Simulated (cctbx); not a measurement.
# Bonding in the diffraction of TaSi₂

TaSi₂ in the hexagonal space group P6₂22; a = 4.805 Å and c = 6.613 Å. Static structure factors of the conventional cell, from a PBE density from GPAW (a 450 eV cutoff and 6 × 6 × 4 k-points), are set against those of free spherical atoms at the same places. The geometry is the one relaxed with PBE.

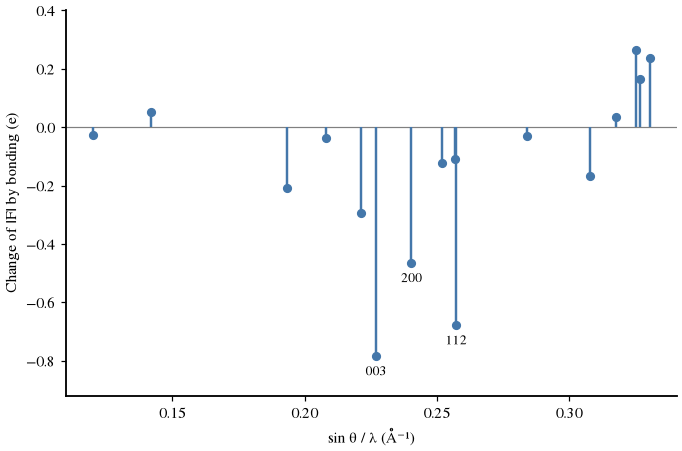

Among the reflections shown the largest change is on 003: |F| goes from 234.40 to 233.62 e, a change of −0.3 %.

```
reflection  d (Å)  free atoms (e)  crystal (e)  change (e)
       100  4.162           52.02        51.99      −0.026
       101  3.522          110.46       110.52       0.051
       102  2.589          105.33       105.12      −0.208
       110  2.403           79.73        79.69      −0.036
       111  2.258          157.21       156.91      −0.293
       003  2.204          234.40       233.62      −0.783
       200  2.081          149.52       149.05      −0.464
       201  1.985            4.12         3.99      −0.124
```

The structure is taken as given: this run doesn't tell whether it is the form that the compound takes at room conditions.

Values given without a source come from calculations.

Wall times in the study that this comes from, which may hold more runs than are used here (TaSi2), on shared hosts:

| program | run | level | atoms | k-mesh | cutoff | hardware | wall time |
| --- | --- | --- | --- | --- | --- | --- | --- |
| GPAW | SCF and density | PBE | 9 | 6×6×4 | 450 eV | 4 MPI ranks of Arm Neoverse V2 | 29 s |
| cctbx | structure factors | – | – | – | – | 1 thread of Arm Neoverse V2 | 0.25 s |

Each time is that of one step. Some steps read the files of earlier runs, which need not all be listed here.
